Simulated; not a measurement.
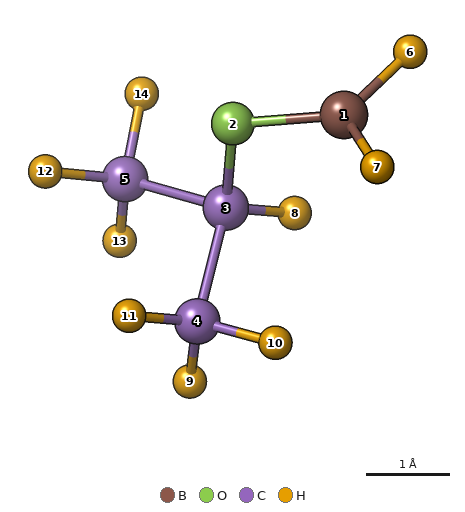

This is the input geometry for a relaxation of C$_{3}$H$_{9}$BO (coarse preliminary run). Style: ball-and-stick. Shown from a free direction.

The start comes from a force field.

Method: RKS PBE-D4/def2-SVP.

The input:
```yaml
crystal:
  periodic: [false, false, false]
  atoms:
    - {symbol: B, position_ang: [-1.374400, 1.620100, 0.463900]}
    - {symbol: O, position_ang: [-0.145600, 0.993800, 0.751400]}
    - {symbol: C, position_ang: [-0.103400, -0.255600, 0.083400]}
    - {symbol: C, position_ang: [0.572200, -0.076200, -1.322400]}
    - {symbol: C, position_ang: [0.844500, -1.179100, 0.896500]}
    - {symbol: H, position_ang: [-2.359000, 1.506000, 1.150000]}
    - {symbol: H, position_ang: [-1.480000, 2.398200, -0.468300]}
    - {symbol: H, position_ang: [-1.020800, -0.761100, 0.026600]}
    - {symbol: H, position_ang: [0.613000, -1.059300, -1.769900]}
    - {symbol: H, position_ang: [-0.186300, 0.531200, -1.912200]}
    - {symbol: H, position_ang: [1.479400, 0.413700, -1.260200]}
    - {symbol: H, position_ang: [1.879000, -0.724500, 1.016300]}
    - {symbol: H, position_ang: [0.868900, -2.145800, 0.420700]}
    - {symbol: H, position_ang: [0.399700, -1.290600, 1.952800]}
basis:
  gaussian: {orbitals: def2-SVP}
hamiltonian: {xc: pbe, dispersion: d4}
relax: {f_tol: 0.03, max_steps: 200}
```

### What does the optimiser find from here?

Over 14 accepted moves (15 points after the start) the energy falls by 31.9 kcal/mol. The largest force component goes from 5 to 0.0083 eV/Å. The line search rejected the trial step at point 12 of the run, counted from 0. The atom that moves furthest after the best rigid fit is H7 (1.53 Å). Largest moves by element: H 1.53 Å, O 0.41 Å, C 0.25 Å, B 0.18 Å. Among the contacts that change: C4–H11 1.033 → 1.109 Å, C3–H8 1.049 → 1.115 Å, B1–O2 1.409 → 1.348 Å, C3–C4 1.570 → 1.525 Å. Bond angles that change, for instance: B1–O2–C3 108.8° → 122.8°, H6–B1–H7 115.1° → 123.0°, C4–C3–C5 105.9° → 113.2°. Among other motions, groups turn about B1–O2 by about 90°, O2–C3 by about 30°. The run took roughly 60 core-seconds on a shared host.

Step by step:

| step | E − E(0), kcal/mol | largest force component, eV/Å | note |
| --- | --- | --- | --- |
| 0 | 0.00 | 5.0240 |  |
| 1 | -10.66 | 1.1940 |  |
| 2 | -13.08 | 0.4695 |  |
| 3 | -15.33 | 0.4775 |  |
| 4 | -17.66 | 0.4688 |  |
| 5 | -20.49 | 0.5909 |  |
| 6 | -23.65 | 0.7248 |  |
| 7 | -27.30 | 0.5635 |  |
| 8 | -29.89 | 0.3811 |  |
| 9 | -31.11 | 0.6323 |  |
| 10 | -31.26 | 0.8206 |  |
| 11 | -31.85 | 0.0525 |  |
| 12 | -31.85 | 0.0679 | rejected |
| 13 | -31.85 | 0.0381 |  |
| 14 | -31.86 | 0.0338 |  |
| 15 | -31.86 | 0.0083 |  |

The structure at the end:

```xyz
14

B    -1.3747    1.6814    0.6334
O    -0.1862    1.1051    0.3636
C    -0.0614   -0.2678   -0.0664
C     0.5459   -0.2753   -1.4648
C     0.7861   -1.0122    0.9591
H    -2.4144    1.0437    0.5221
H    -1.3466    2.8465    0.9858
H    -1.0833   -0.7118   -0.1004
H     0.6672   -1.3144   -1.8305
H    -0.1007    0.2714   -2.1793
H     1.5423    0.2116   -1.4562
H     1.7921   -0.5522    1.0374
H     0.9085   -2.0735    0.6646
H     0.3124   -0.9816    1.9602
```

The end point in the same view:

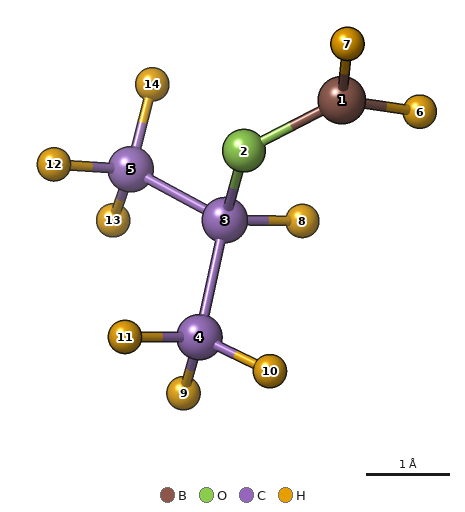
